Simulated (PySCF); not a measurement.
# H2O: NMR shifts at several levels of theory, part 2 of 2

PySCF 2.14.0. Atoms count from 0. Earlier steps stand in the parts before.

### 8 Shielding tensors: LC-wPBE/def2-SVPD

What the job is given:

```
{"job": {"kind": "nmr", "xc": "LC-wPBE", "basis": "def2-SVPD", "pop": false}, "charge": 0, "multiplicity": 1}
O      0.004291     0.378521    -0.002555
H     -0.768585    -0.189524    -0.011120
H      0.775774    -0.191535     0.001121
```

Method: GIAO LC-wPBE/def2-SVPD NMR shielding, non-relativistic, gas phase.

The program printed:

```text
coarse grid: 2328 points
cycle   1  E = -76.2608341982  dE = -9.248e-02  |g| = 5.629e-01  |ddm| = 1.352e+00
cycle   2  E = -76.2649824162  dE = -4.148e-03  |g| = 5.715e-01  |ddm| = 6.292e-01
cycle   3  E = -76.3216571564  dE = -5.667e-02  |g| = 2.825e-02  |ddm| = 3.036e-01
cycle   4  E = -76.3218093616  dE = -1.522e-04  |g| = 4.625e-03  |ddm| = 2.010e-02
cycle   5  E = -76.3218188625  dE = -9.501e-06  |g| = 8.059e-04  |ddm| = 8.240e-03
final grid: 21952 points
cycle   6  E = -76.3391917410  dE = -8.778e-06  |g| = 8.280e-04  |ddm| = 7.987e-03
cycle   7  E = -76.3391919339  dE = -1.929e-07  |g| = 2.263e-04  |ddm| = 9.372e-04
cycle   8  E = -76.3391919458  dE = -1.188e-08  |g| = 1.881e-04  |ddm| = 3.412e-04
cycle   9  E = -76.3391919525  dE = -6.692e-09  |g| = 2.345e-05  |ddm| = 1.037e-04
cycle  10  E = -76.3391919528  dE = -2.975e-10  |g| = 4.836e-06  |ddm| = 3.839e-05
converged SCF energy = -76.3391919528

GIAO shielding tensors (ppm)
atom      isotropic    diamagn.    paramagn.     s11        s22        s33       span
  0 O      342.031     379.533     -37.502    316.285    332.532    377.276     60.991
  1 H       31.025      31.696      -0.672     23.898     25.285     43.891     19.993
  2 H       31.023      31.692      -0.669     23.897     25.284     43.889     19.992
```

Wall time 0.42 s (1 thread of Intel Xeon at 2.30GHz, shared host).

This run: δ O0 0.0, H1 0.90 ppm (means over like atoms).

### 9 Shielding tensors: HSE06/def2-SVPD

What the job is given:

```
{"job": {"kind": "nmr", "xc": "HSE06", "basis": "def2-SVPD", "pop": false}, "charge": 0, "multiplicity": 1}
O      0.004291     0.378521    -0.002555
H     -0.768585    -0.189524    -0.011120
H      0.775774    -0.191535     0.001121
```

Level: GIAO HSE06/def2-SVPD NMR shielding, non-relativistic, gas phase.

The program printed:

```text
coarse grid: 2328 points
cycle   1  E = -76.2138316798  dE = -7.681e-04  |g| = 6.246e-01  |ddm| = 1.371e+00
cycle   2  E = -76.0749308866  dE =  1.389e-01  |g| = 1.045e+00  |ddm| = 9.227e-01
cycle   3  E = -76.2882412619  dE = -2.133e-01  |g| = 3.229e-02  |ddm| = 5.793e-01
cycle   4  E = -76.2884555049  dE = -2.142e-04  |g| = 5.410e-03  |ddm| = 2.248e-02
cycle   5  E = -76.2884612176  dE = -5.713e-06  |g| = 6.557e-04  |ddm| = 2.746e-03
final grid: 21952 points
cycle   6  E = -76.3020885138  dE = -9.096e-06  |g| = 1.419e-03  |ddm| = 1.046e-02
cycle   7  E = -76.3020880049  dE =  5.090e-07  |g| = 2.068e-03  |ddm| = 1.770e-03
cycle   8  E = -76.3020888420  dE = -8.372e-07  |g| = 9.781e-05  |ddm| = 1.182e-03
cycle   9  E = -76.3020888439  dE = -1.832e-09  |g| = 1.588e-05  |ddm| = 6.147e-05
cycle  10  E = -76.3020888439  dE = -5.036e-11  |g| = 1.437e-06  |ddm| = 1.095e-05
converged SCF energy = -76.3020888439

GIAO shielding tensors (ppm)
atom      isotropic    diamagn.    paramagn.     s11        s22        s33       span
  0 O      338.027     380.226     -42.200    311.420    330.129    372.531     61.112
  1 H       31.127      31.578      -0.452     24.041     25.472     43.867     19.826
  2 H       31.125      31.574      -0.448     24.040     25.472     43.865     19.825
```

It took 0.48 s on 1 thread of Intel Xeon at 2.30GHz, shared host.

This run: δ O0 0.0, H1 0.75 ppm (means over like atoms).

### 10 Nuclear shieldings: revPBE/def2-SVPD

What the job is given:

```
{"job": {"kind": "nmr", "xc": "revPBE", "basis": "def2-SVPD", "pop": false}, "charge": 0, "multiplicity": 1}
O      0.004291     0.378521    -0.002555
H     -0.768585    -0.189524    -0.011120
H      0.775774    -0.191535     0.001121
```

With the program's defaults for keys left out, this is: GIAO revPBE/def2-SVPD NMR shielding, non-relativistic, gas phase.

The program printed:

```text
coarse grid: 2328 points
cycle   1  E = -76.2414967230  dE =  4.369e-02  |g| = 6.961e-01  |ddm| = 1.405e+00
cycle   2  E = -75.8362743073  dE =  4.052e-01  |g| = 1.558e+00  |ddm| = 1.202e+00
cycle   3  E = -76.3350115428  dE = -4.987e-01  |g| = 4.242e-02  |ddm| = 8.535e-01
cycle   4  E = -76.3354526477  dE = -4.411e-04  |g| = 9.993e-03  |ddm| = 3.455e-02
cycle   5  E = -76.3354705415  dE = -1.789e-05  |g| = 1.974e-03  |ddm| = 5.654e-03
cycle   6  E = -76.3354713442  dE = -8.028e-07  |g| = 3.905e-05  |ddm| = 1.461e-03
final grid: 21952 points
cycle   7  E = -76.3557859724  dE = -1.146e-05  |g| = 5.810e-03  |ddm| = 2.128e-02
cycle   8  E = -76.3557679289  dE =  1.804e-05  |g| = 1.139e-02  |ddm| = 9.448e-03
cycle   9  E = -76.3557921771  dE = -2.425e-05  |g| = 2.132e-04  |ddm| = 6.283e-03
cycle  10  E = -76.3557921876  dE = -1.049e-08  |g| = 1.173e-05  |ddm| = 1.723e-04
cycle  11  E = -76.3557921876  dE = -2.746e-11  |g| = 2.665e-06  |ddm| = 8.420e-06
converged SCF energy = -76.3557921876

GIAO shielding tensors (ppm)
atom      isotropic    diamagn.    paramagn.     s11        s22        s33       span
  0 O      336.034     379.990     -43.956    307.787    330.723    369.593     61.806
  1 H       31.483      31.929      -0.446     24.562     26.071     43.815     19.254
  2 H       31.482      31.924      -0.443     24.561     26.071     43.813     19.252
```

It took 0.35 s on 1 thread of Intel Xeon at 2.30GHz, shared host.

This run: δ O0 0.0, H1 0.43 ppm (means over like atoms).

### 11 Nuclear shieldings: OLYP/def2-SVPD

What the job is given:

```
{"job": {"kind": "nmr", "xc": "OLYP", "basis": "def2-SVPD", "pop": false}, "charge": 0, "multiplicity": 1}
O      0.004291     0.378521    -0.002555
H     -0.768585    -0.189524    -0.011120
H      0.775774    -0.191535     0.001121
```

With the program's defaults for keys left out, this is: GIAO OLYP/def2-SVPD NMR shielding, non-relativistic, gas phase.

The program printed:

```text
coarse grid: 2328 points
cycle   1  E = -76.2405761030  dE =  4.268e-02  |g| = 7.019e-01  |ddm| = 1.415e+00
cycle   2  E = -75.7774005061  dE =  4.632e-01  |g| = 1.621e+00  |ddm| = 1.279e+00
cycle   3  E = -76.3372510875  dE = -5.599e-01  |g| = 3.919e-02  |ddm| = 9.222e-01
cycle   4  E = -76.3376525316  dE = -4.014e-04  |g| = 1.078e-02  |ddm| = 4.571e-02
cycle   5  E = -76.3376752257  dE = -2.269e-05  |g| = 1.942e-03  |ddm| = 8.718e-03
cycle   6  E = -76.3376760471  dE = -8.214e-07  |g| = 9.302e-05  |ddm| = 2.108e-03
final grid: 21952 points
cycle   7  E = -76.3584662277  dE = -6.440e-06  |g| = 1.034e-02  |ddm| = 2.960e-02
cycle   8  E = -76.3584068226  dE =  5.941e-05  |g| = 2.030e-02  |ddm| = 1.672e-02
cycle   9  E = -76.3584858407  dE = -7.902e-05  |g| = 3.529e-04  |ddm| = 1.147e-02
cycle  10  E = -76.3584858691  dE = -2.835e-08  |g| = 2.186e-05  |ddm| = 2.560e-04
cycle  11  E = -76.3584858692  dE = -1.063e-10  |g| = 2.371e-06  |ddm| = 1.491e-05
converged SCF energy = -76.3584858692

GIAO shielding tensors (ppm)
atom      isotropic    diamagn.    paramagn.     s11        s22        s33       span
  0 O      336.690     381.096     -44.407    308.415    332.597    369.057     60.642
  1 H       31.392      31.919      -0.527     24.449     25.945     43.783     19.334
  2 H       31.391      31.914      -0.523     24.448     25.945     43.781     19.332
```

Wall time 0.34 s (1 thread of Intel Xeon at 2.30GHz, shared host).

In short: δ O0 0.0, H1 0.55 ppm (means over like atoms).

### 12 Nuclear shieldings: HCTH407/def2-SVPD

What the job is given:

```
{"job": {"kind": "nmr", "xc": "HCTH407", "basis": "def2-SVPD", "pop": false}, "charge": 0, "multiplicity": 1}
O      0.004291     0.378521    -0.002555
H     -0.768585    -0.189524    -0.011120
H      0.775774    -0.191535     0.001121
```

Method: GIAO HCTH407/def2-SVPD NMR shielding, non-relativistic, gas phase.

The program printed:

```text
coarse grid: 2328 points
cycle   1  E = -76.2491798251  dE =  4.756e-02  |g| = 7.336e-01  |ddm| = 1.418e+00
cycle   2  E = -75.8329347000  dE =  4.162e-01  |g| = 1.583e+00  |ddm| = 1.333e+00
cycle   3  E = -76.3536598137  dE = -5.207e-01  |g| = 4.160e-02  |ddm| = 9.233e-01
cycle   4  E = -76.3541703257  dE = -5.105e-04  |g| = 1.052e-02  |ddm| = 4.345e-02
cycle   5  E = -76.3541890540  dE = -1.873e-05  |g| = 2.818e-03  |ddm| = 9.798e-03
cycle   6  E = -76.3541906060  dE = -1.552e-06  |g| = 1.370e-04  |ddm| = 3.925e-03
final grid: 21952 points
cycle   7  E = -76.3720986041  dE = -1.763e-05  |g| = 2.785e-03  |ddm| = 2.568e-02
cycle   8  E = -76.3720951168  dE =  3.487e-06  |g| = 5.074e-03  |ddm| = 4.126e-03
cycle   9  E = -76.3720999650  dE = -4.848e-06  |g| = 2.325e-04  |ddm| = 3.050e-03
cycle  10  E = -76.3720999762  dE = -1.120e-08  |g| = 8.558e-06  |ddm| = 1.511e-04
cycle  11  E = -76.3720999762  dE = -1.603e-11  |g| = 9.781e-07  |ddm| = 1.015e-05
converged SCF energy = -76.3720999762

GIAO shielding tensors (ppm)
atom      isotropic    diamagn.    paramagn.     s11        s22        s33       span
  0 O      336.557     379.685     -43.128    308.534    330.875    370.261     61.726
  1 H       31.310      31.866      -0.556     24.344     25.842     43.745     19.402
  2 H       31.309      31.862      -0.552     24.343     25.842     43.743     19.400
```

Wall time 0.37 s (1 thread of Intel Xeon at 2.30GHz, shared host).

Key values: δ O0 0.0, H1 0.56 ppm (means over like atoms).

### 13 Nuclear shieldings: wB97X/def2-SVPD

What the job is given:

```
{"job": {"kind": "nmr", "xc": "wB97X", "basis": "def2-SVPD", "pop": false}, "charge": 0, "multiplicity": 1}
O      0.004291     0.378521    -0.002555
H     -0.768585    -0.189524    -0.011120
H      0.775774    -0.191535     0.001121
```

Method: GIAO wB97X/def2-SVPD NMR shielding, non-relativistic, gas phase.

The program printed:

```text
coarse grid: 2328 points
cycle   1  E = -76.2809638214  dE = -8.538e-02  |g| = 5.587e-01  |ddm| = 1.358e+00
cycle   2  E = -76.2819376941  dE = -9.739e-04  |g| = 5.844e-01  |ddm| = 6.286e-01
cycle   3  E = -76.3414195493  dE = -5.948e-02  |g| = 2.630e-02  |ddm| = 3.094e-01
cycle   4  E = -76.3415545161  dE = -1.350e-04  |g| = 4.597e-03  |ddm| = 1.929e-02
cycle   5  E = -76.3415629956  dE = -8.479e-06  |g| = 7.998e-04  |ddm| = 7.728e-03
final grid: 21952 points
cycle   6  E = -76.3571623086  dE = -1.334e-05  |g| = 2.961e-03  |ddm| = 9.030e-03
cycle   7  E = -76.3571626364  dE = -3.277e-07  |g| = 3.113e-03  |ddm| = 3.296e-03
cycle   8  E = -76.3571642993  dE = -1.663e-06  |g| = 1.703e-04  |ddm| = 1.682e-03
cycle   9  E = -76.3571643257  dE = -2.643e-08  |g| = 3.015e-05  |ddm| = 3.836e-04
cycle  10  E = -76.3571643265  dE = -7.880e-10  |g| = 5.810e-06  |ddm| = 6.653e-05
converged SCF energy = -76.3571643265

GIAO shielding tensors (ppm)
atom      isotropic    diamagn.    paramagn.     s11        s22        s33       span
  0 O      339.980     379.016     -39.036    313.745    331.080    375.115     61.370
  1 H       31.106      31.720      -0.614     24.008     25.398     43.911     19.903
  2 H       31.105      31.715      -0.611     24.007     25.397     43.909     19.902
```

Run time: 0.36 s. Hardware: 1 thread of Intel Xeon at 2.30GHz, shared host.

Key values: δ O0 0.0, H1 0.87 ppm (means over like atoms).

### 14 Comparing the runs: NMR shifts

Isotropic shieldings (ppm), means over like atoms, with basis size and wall time:

| run | H1 | O0 | functions | time |
| --- | --- | --- | --- | --- |
| mPW1PW91/def2-SVPD | 31.13 | 337.6 | 39 | 0.53 s |
| WP04/def2-SVPD | 31.14 | 327.6 | 39 | 0.34 s |
| B97-2/def2-SVPD | 31.22 | 336.5 | 39 | 0.28 s |
| BHandHLYP/def2-SVPD | 30.91 | 337.3 | 39 | 0.29 s |
| CAM-B3LYP/def2-SVPD | 30.97 | 339.9 | 39 | 0.37 s |
| wB97X-D/def2-SVPD | 31.10 | 338.4 | 39 | 0.34 s |
| LC-wPBE/def2-SVPD | 31.02 | 342.0 | 39 | 0.42 s |
| HSE06/def2-SVPD | 31.13 | 338.0 | 39 | 0.48 s |
| revPBE/def2-SVPD | 31.48 | 336.0 | 39 | 0.35 s |
| OLYP/def2-SVPD | 31.39 | 336.7 | 39 | 0.34 s |
| HCTH407/def2-SVPD | 31.31 | 336.6 | 39 | 0.37 s |
| wB97X/def2-SVPD | 31.11 | 340.0 | 39 | 0.36 s |

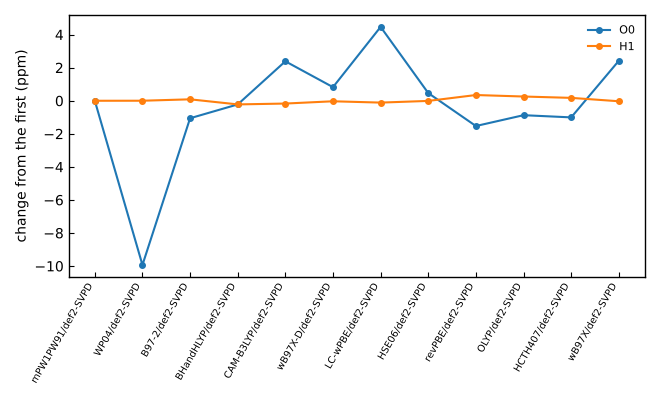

How the tabulated atoms move from run to run.

### 15 Summary of results

The summary covers parts 1 to 2.

| quantity | value |
| --- | --- |
| ¹H shifts against TMS (mPW1PW91/def2-SVPD, means over atoms taken as alike) | 0.79 ppm |
| shieldings of O (mPW1PW91/def2-SVPD) | O0 337.6 ppm |
| range of the shielding of O0 | 327.6 to 342.0 ppm |

Single values in the summary come from the first run of each kind that ended normally (mPW1PW91/def2-SVPD), which need not be the best level. At mPW1PW91/def2-SVPD: The widest tensor belongs to O0: span 61 ppm, with a paramagnetic part of -44 ppm. Across the 12 runs the shielding of O0 moves most, between 327.6 (WP04/def2-SVPD) and 342.0 ppm (LC-wPBE/def2-SVPD).
